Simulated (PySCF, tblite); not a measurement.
# C₆H₉O₂−: a rotation path, then NMR shifts on frames, part 2 of 2

tblite 0.8.0 and PySCF 2.14.0. Atoms count from 0. The steps go on from the part before.

## Step 5: Nuclear shieldings: image 4, PBE0/pcSseg-1

Job settings and geometry (Å):

```
{"job": {"kind": "nmr", "xc": "PBE0", "basis": "pcSseg-1", "pop": false}, "charge": -1, "multiplicity": 1}
C      2.030400    -0.096000     0.112800
C      0.754600     0.375700     0.804300
C     -0.481400    -0.090200     0.065000
C     -0.725200    -1.656800     0.111400
O     -1.475700    -2.042500     1.016500
O     -0.135500    -2.315100    -0.754100
C     -0.881300     0.645500    -1.176700
C     -1.697200     0.783200     0.077600
H      2.031200    -1.180400     0.042800
H      2.074400     0.303400    -0.899300
H      2.916400     0.233600     0.659000
H      0.760900     1.474300     0.864400
H      0.723500    -0.016500     1.826400
H     -0.293300     1.501500    -1.494500
H     -1.283600     0.069100    -1.998000
H     -2.659100     0.292700     0.125000
H     -1.666200     1.730500     0.607400
```

Method: GIAO PBE0/pcSseg-1 NMR shielding, non-relativistic, gas phase.

The program printed:

```text
coarse grid: 14272 points
cycle   1  E = -383.7403249843  dE =  1.210e+00  |g| = 1.100e+00  |ddm| = 3.659e+00
cycle   2  E = -383.4223317425  dE =  3.180e-01  |g| = 1.724e+00  |ddm| = 3.581e+00
cycle   3  E = -383.9773293926  dE = -5.550e-01  |g| = 1.638e-01  |ddm| = 2.662e+00
cycle   4  E = -383.9827515629  dE = -5.422e-03  |g| = 7.038e-02  |ddm| = 2.313e-01
cycle   5  E = -383.9839300838  dE = -1.179e-03  |g| = 1.309e-02  |ddm| = 7.897e-02
cycle   6  E = -383.9839619261  dE = -3.184e-05  |g| = 5.471e-03  |ddm| = 1.502e-02
cycle   7  E = -383.9839672954  dE = -5.369e-06  |g| = 2.302e-03  |ddm| = 5.934e-03
final grid: 138016 points
cycle   8  E = -384.0541920369  dE = -3.124e-05  |g| = 1.392e-02  |ddm| = 3.372e-02
cycle   9  E = -384.0541295182  dE =  6.252e-05  |g| = 2.286e-02  |ddm| = 3.205e-02
cycle  10  E = -384.0542298582  dE = -1.003e-04  |g| = 2.553e-03  |ddm| = 2.015e-02
cycle  11  E = -384.0542311208  dE = -1.263e-06  |g| = 5.509e-04  |ddm| = 2.238e-03
cycle  12  E = -384.0542311683  dE = -4.754e-08  |g| = 2.100e-04  |ddm| = 5.906e-04
cycle  13  E = -384.0542311772  dE = -8.936e-09  |g| = 2.470e-05  |ddm| = 1.954e-04
cycle  14  E = -384.0542311774  dE = -1.265e-10  |g| = 8.564e-06  |ddm| = 4.340e-05
converged SCF energy = -384.0542311774

GIAO shielding tensors (ppm)
atom      isotropic    diamagn.    paramagn.     s11        s22        s33       span
  0 C      170.487     247.072     -76.585    158.068    169.154    184.238     26.170
  1 C      148.659     244.454     -95.795    127.493    147.996    170.490     42.997
  2 C      153.338     252.768     -99.430    109.282    158.637    192.096     82.815
  3 C       13.903     241.221    -227.317    -73.189     54.563     60.336    133.525
  4 O       -5.812     406.329    -412.141   -195.303    -40.773    218.639    413.941
  5 O      -13.116     407.437    -420.553   -225.809    -36.168    222.629    448.438
  6 C      174.362     253.116     -78.754    142.489    175.033    205.565     63.076
  7 C      170.680     255.110     -84.430    136.833    173.217    201.990     65.157
  8 H       29.345      30.480      -1.136     23.955     29.521     34.557     10.602
  9 H       30.792      31.621      -0.829     26.399     30.434     35.543      9.145
 10 H       31.331      29.625       1.706     26.691     28.545     38.757     12.066
 11 H       31.582      32.378      -0.796     26.367     31.634     36.745     10.378
 12 H       29.302      31.206      -1.904     24.944     28.780     34.181      9.238
 13 H       32.089      33.493      -1.404     27.545     28.776     39.946     12.401
 14 H       31.297      32.485      -1.188     26.373     28.022     39.495     13.122
 15 H       31.143      32.718      -1.575     26.014     27.954     39.460     13.446
 16 H       32.158      33.636      -1.477     26.738     29.654     40.083     13.345
```

Run time: 70 s. Hardware: 1 thread, shared host.

In short: δ C3 173.0, C1 38.3, C2 33.6, C0 16.4, H12 2.42, H8 2.37 ppm.

## Step 6: Nuclear shieldings: image 6, PBE0/pcSseg-1

Job settings and geometry (Å):

```
{"job": {"kind": "nmr", "xc": "PBE0", "basis": "pcSseg-1", "pop": false}, "charge": -1, "multiplicity": 1}
C      2.045600    -0.079900     0.042500
C      0.791100     0.377700     0.779900
C     -0.472300    -0.098400     0.092900
C     -0.744100    -1.659100     0.121000
O     -1.922200    -1.990100     0.305800
O      0.244100    -2.387000    -0.047900
C     -0.915300     0.642400    -1.137300
C     -1.684000     0.782500     0.141900
H      2.012800    -1.164200    -0.033100
H      2.063400     0.334800    -0.964400
H      2.949100     0.232900     0.568700
H      0.780800     1.475200     0.853200
H      0.806900    -0.023500     1.798600
H     -0.327100     1.490900    -1.475200
H     -1.360500     0.077400    -1.944500
H     -2.634200     0.272800     0.215000
H     -1.641300     1.727500     0.673000
```

With the program's defaults for keys left out, this is: GIAO PBE0/pcSseg-1 NMR shielding, non-relativistic, gas phase.

The program printed:

```text
coarse grid: 14272 points
cycle   1  E = -383.7439340254  dE =  1.220e+00  |g| = 1.101e+00  |ddm| = 3.664e+00
cycle   2  E = -383.4066453955  dE =  3.373e-01  |g| = 1.746e+00  |ddm| = 3.817e+00
cycle   3  E = -383.9811913823  dE = -5.745e-01  |g| = 1.689e-01  |ddm| = 2.896e+00
cycle   4  E = -383.9869531799  dE = -5.762e-03  |g| = 7.217e-02  |ddm| = 2.383e-01
cycle   5  E = -383.9882019993  dE = -1.249e-03  |g| = 1.275e-02  |ddm| = 8.195e-02
cycle   6  E = -383.9882324829  dE = -3.048e-05  |g| = 5.349e-03  |ddm| = 1.548e-02
cycle   7  E = -383.9882380217  dE = -5.539e-06  |g| = 2.050e-03  |ddm| = 6.055e-03
final grid: 138016 points
cycle   8  E = -384.0580989253  dE = -2.878e-05  |g| = 1.383e-02  |ddm| = 3.372e-02
cycle   9  E = -384.0580360615  dE =  6.286e-05  |g| = 2.289e-02  |ddm| = 3.390e-02
cycle  10  E = -384.0581360283  dE = -9.997e-05  |g| = 2.503e-03  |ddm| = 2.166e-02
cycle  11  E = -384.0581372452  dE = -1.217e-06  |g| = 5.248e-04  |ddm| = 2.309e-03
cycle  12  E = -384.0581372886  dE = -4.348e-08  |g| = 1.935e-04  |ddm| = 5.920e-04
cycle  13  E = -384.0581372962  dE = -7.583e-09  |g| = 2.606e-05  |ddm| = 1.832e-04
cycle  14  E = -384.0581372964  dE = -1.440e-10  |g| = 9.026e-06  |ddm| = 4.714e-05
converged SCF energy = -384.0581372964

GIAO shielding tensors (ppm)
atom      isotropic    diamagn.    paramagn.     s11        s22        s33       span
  0 C      170.985     247.338     -76.353    157.553    169.580    185.822     28.269
  1 C      149.001     243.946     -94.944    127.488    150.126    169.390     41.902
  2 C      159.826     254.349     -94.522    116.572    157.995    204.913     88.342
  3 C       14.309     239.553    -225.245    -69.634     49.982     62.579    132.213
  4 O        5.201     405.638    -400.438   -188.170    -26.435    230.207    418.377
  5 O        7.315     407.100    -399.786   -198.598    -22.080    242.622    441.220
  6 C      175.607     252.151     -76.543    144.338    175.585    206.899     62.561
  7 C      172.153     255.759     -83.607    135.666    174.563    206.230     70.564
  8 H       27.127      30.325      -3.198     20.016     27.886     33.479     13.463
  9 H       31.142      31.775      -0.633     26.528     30.967     35.929      9.401
 10 H       31.499      29.846       1.653     26.933     28.642     38.921     11.988
 11 H       31.417      32.469      -1.052     25.446     31.954     36.850     11.405
 12 H       29.547      31.255      -1.708     25.161     28.943     34.535      9.374
 13 H       32.029      33.196      -1.167     27.293     28.588     40.206     12.913
 14 H       31.554      32.228      -0.674     26.114     28.474     40.073     13.959
 15 H       30.433      33.078      -2.645     24.424     27.475     39.400     14.976
 16 H       32.394      33.866      -1.472     26.564     30.116     40.501     13.937
```

Wall time 65 s (1 thread, shared host).

Key values: δ C3 172.6, C1 37.9, C2 27.1, C0 15.9, H8 4.59, H12 2.17 ppm.

## Step 7: NMR shieldings: image 8, PBE0/pcSseg-1

Job settings and geometry (Å):

```
{"job": {"kind": "nmr", "xc": "PBE0", "basis": "pcSseg-1", "pop": false}, "charge": -1, "multiplicity": 1}
C      2.038400    -0.079300    -0.033500
C      0.815900     0.364300     0.763700
C     -0.464000    -0.094900     0.101400
C     -0.732800    -1.649200     0.131500
O     -1.711700    -2.029500    -0.524900
O      0.057000    -2.317400     0.814100
C     -0.954300     0.656700    -1.101900
C     -1.678600     0.784200     0.201500
H      2.029400    -1.163900    -0.094000
H      2.007200     0.329000    -1.043100
H      2.962700     0.244700     0.447800
H      0.817200     1.457100     0.875000
H      0.866800    -0.084100     1.759100
H     -0.384700     1.507200    -1.460500
H     -1.430200     0.074300    -1.877900
H     -2.636300     0.291100     0.288100
H     -1.608800     1.721700     0.743800
```

Method: GIAO PBE0/pcSseg-1 NMR shielding, non-relativistic, gas phase.

The program printed:

```text
coarse grid: 14272 points
cycle   1  E = -383.7494774896  dE =  1.220e+00  |g| = 1.100e+00  |ddm| = 3.658e+00
cycle   2  E = -383.4195643229  dE =  3.299e-01  |g| = 1.739e+00  |ddm| = 3.946e+00
cycle   3  E = -383.9864422032  dE = -5.669e-01  |g| = 1.670e-01  |ddm| = 2.968e+00
cycle   4  E = -383.9921120914  dE = -5.670e-03  |g| = 7.010e-02  |ddm| = 2.362e-01
cycle   5  E = -383.9932793393  dE = -1.167e-03  |g| = 1.312e-02  |ddm| = 8.011e-02
cycle   6  E = -383.9933099365  dE = -3.060e-05  |g| = 5.802e-03  |ddm| = 1.530e-02
cycle   7  E = -383.9933155749  dE = -5.638e-06  |g| = 2.532e-03  |ddm| = 6.674e-03
final grid: 138016 points
cycle   8  E = -384.0638428930  dE = -3.113e-05  |g| = 1.364e-02  |ddm| = 3.722e-02
cycle   9  E = -384.0637797250  dE =  6.317e-05  |g| = 2.273e-02  |ddm| = 3.465e-02
cycle  10  E = -384.0638794843  dE = -9.976e-05  |g| = 2.502e-03  |ddm| = 2.196e-02
cycle  11  E = -384.0638807045  dE = -1.220e-06  |g| = 5.250e-04  |ddm| = 2.451e-03
cycle  12  E = -384.0638807472  dE = -4.268e-08  |g| = 2.039e-04  |ddm| = 6.696e-04
cycle  13  E = -384.0638807554  dE = -8.254e-09  |g| = 2.653e-05  |ddm| = 1.946e-04
cycle  14  E = -384.0638807556  dE = -1.386e-10  |g| = 9.431e-06  |ddm| = 4.129e-05
converged SCF energy = -384.0638807556

GIAO shielding tensors (ppm)
atom      isotropic    diamagn.    paramagn.     s11        s22        s33       span
  0 C      171.324     247.875     -76.551    156.796    168.970    188.205     31.408
  1 C      151.232     245.095     -93.863    130.410    152.407    170.881     40.470
  2 C      160.059     255.284     -95.225    123.772    143.233    213.172     89.400
  3 C       14.101     239.225    -225.123    -70.536     48.108     64.732    135.268
  4 O       38.613     407.010    -368.397   -168.512     -0.274    284.624    453.136
  5 O       -0.570     407.695    -408.265   -237.652    -35.768    271.710    509.363
  6 C      176.208     253.470     -77.262    143.876    174.147    210.601     66.725
  7 C      170.999     254.262     -83.263    135.501    173.383    204.112     68.611
  8 H       29.116      30.743      -1.628     23.698     29.801     33.849     10.151
  9 H       31.199      31.927      -0.727     26.217     31.257     36.123      9.906
 10 H       31.388      29.917       1.472     26.796     28.331     39.038     12.241
 11 H       31.657      32.867      -1.210     25.988     31.850     37.133     11.145
 12 H       28.943      31.584      -2.641     25.539     27.436     33.855      8.315
 13 H       32.193      33.635      -1.442     26.915     29.344     40.320     13.405
 14 H       30.893      32.802      -1.909     24.902     28.018     39.760     14.858
 15 H       31.107      32.569      -1.462     24.970     28.438     39.914     14.944
 16 H       32.178      33.442      -1.264     26.401     29.639     40.494     14.093
```

Run time: 55 s. Hardware: 1 thread, shared host.

Key values: δ C3 172.8, C1 35.7, C2 26.9, C7 15.9, H12 2.77, H8 2.60 ppm.

## Step 8: Run by run: NMR shifts

Shifts (ppm) of some atoms, chosen among heavy atoms and hydrogens apart, with basis size and wall time:

```csv
frame,C3,C1,C2,H8,H15,O4,O5,functions,time
image 0,172.8,35.7,26.9,2.57,0.60,336.3,297.5,181,70 s
image 2,170.9,37.0,31.3,1.54,0.28,317.9,334.6,181,69 s
image 4,173.0,38.3,33.6,2.37,0.57,341.9,349.2,181,70 s
image 6,172.6,37.9,27.1,4.59,1.28,330.9,328.8,181,65 s
image 8,172.8,35.7,26.9,2.60,0.61,297.5,336.6,181,55 s
```

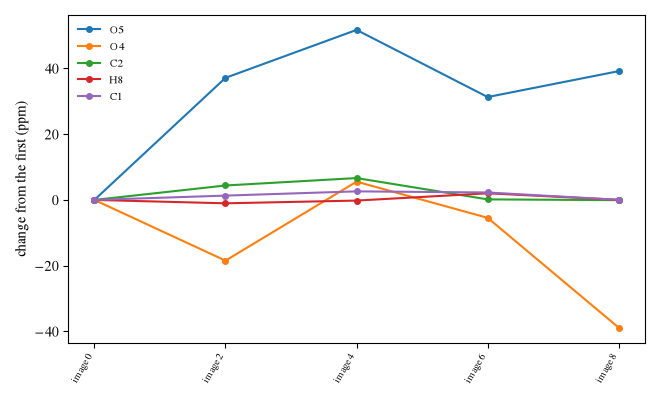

How five of the tabulated atoms move from run to run.

## Step 9: What came out

This closing draws on all 2 parts.

| quantity | value |
| --- | --- |
| barrier | 0.080 eV (1.9 kcal/mol) at image 4 |
| end to end (GFN2-xTB) | 0.000 eV |
| 13C shifts against TMS (PBE0/pcSseg-1, image 0) | 172.8, 35.7, 26.9, 15.9, 15.6, 10.6 ppm |
| 1H shifts against TMS (PBE0/pcSseg-1, image 0) | 2.79, 2.57, 0.82, 0.60, 0.52, 0.34, 0.06, -0.46, -0.47 ppm |
| 17O shifts against H2O (PBE0/pcSseg-1, image 0) | 336.3, 297.5 ppm |
| range of the shift of O5 | 297.5 to 349.2 ppm |

Along the band the dihedral turns by 180°, and the top (dihedral 129°) lies 1.9 kcal/mol above the start (GFN2-xTB, rough), so at room temperature this motion is fast. The top was not checked by a frequency run. Shifts at one fixed geometry are not the observed spectrum, which averages over the motion. In the first frame run (image 0): The largest span, 509 ppm, is at O4, where the paramagnetic term is -408 ppm. In ppm, O5 moves most: its shift spreads over 51.7 ppm, from 297.5 (image 0) to 349.2 (image 4).
